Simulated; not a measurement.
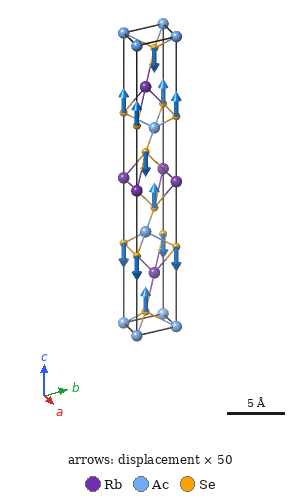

This is a relaxation of a crystal of RbAcSe2 (built on the NaFeO2 type) (coarse preliminary run). The starting structure is drawn; blue arrows show the displacements (the part carried along by the change of the cell is left out), 50 times their true length.

The picture is a ball-and-stick view of the conventional cell (3 times the calculation's cell), seen slightly off an axis. Lengths and directions refer to the drawn axes.

Case: volume 44.629 Å^3/atom.

Theory: DFT LDA, scalar-relativistic, plane waves, PAW.

Input file:
```yaml
crystal:
  lattice:
    - [2.4201265607, 1.3972607213, 8.7984822602]
    - [-2.4201265607, 1.3972607213, 8.7984822602]
    - [0.0, -2.7945214426, 8.7984822602]
  atoms:
    - { symbol: Rb, position: [0.5, 0.5, 0.5] }
    - { symbol: Ac, position: [0.0, 0.0, 0.0] }
    - { symbol: Se, position: [0.2749862423, 0.2749862423, 0.2749862423] }
    - { symbol: Se, position: [0.7250137577, 0.7250137577, 0.7250137577] }
basis:
  ecutwfc: 600
  ecutrho_ratio: 5
kpoints:
  mp_grid: { grid: [4, 4, 4] }
hamiltonian:
  xc: lda
scf:
  occupations: { method: gaussian, width: 0.05 }
output:
  forces: true
  stress: true
  eigenvalues: true
relax:
  f_tol: 0.04
  max_steps: 40
  cell: { stress_tol: 0.4, fix: [volume] }
```

Command:
```bash
dft run input.yaml --threads 4 --pin off --max-ram 4096MiB --backend cpu --events-out ev --progress --plain --runs-dir out
```

Question: Which element moves most?

Answer: Selenium: up to 0.045 Å, against 0.000 Å for actinium.

Question: Describe the change and its energy.

Answer: The largest moves relative to the cell, 0.045 Å, are those of Se3 and Se4. Se3 goes along −c. Ac and Rb stay in place. The drawn cell changes at constant volume: a = b 4.840 → 4.826 Å (−0.3 %), c 26.395 → 26.555 Å (+0.6 %). Some distances before and after: Rb1–Se3 3.998 → 3.972 Å, Ac2–Se3 3.191 → 3.210 Å. The space group stays R-3m (No. 166). After 1 accepted move (2 points after the start) the energy has fallen by 1.5 meV per atom. Largest force component: 0.15 eV/Å at the start, 0.018 eV/Å at the end. The pressure goes from −4.58 to −4.87 GPa. At 1 point the geometry stayed and the basis and grid were re-selected for the new cell (energy shift of less than 0.05 meV per atom at most each time).

Time and hardware: the LDA fixed-volume relaxation behind this (4 atoms in its input) needed 20 s on 4 threads of Arm Neoverse N1, with a peak memory of 0.94 GiB. The host was shared, so the time is rough. The program was a development build.
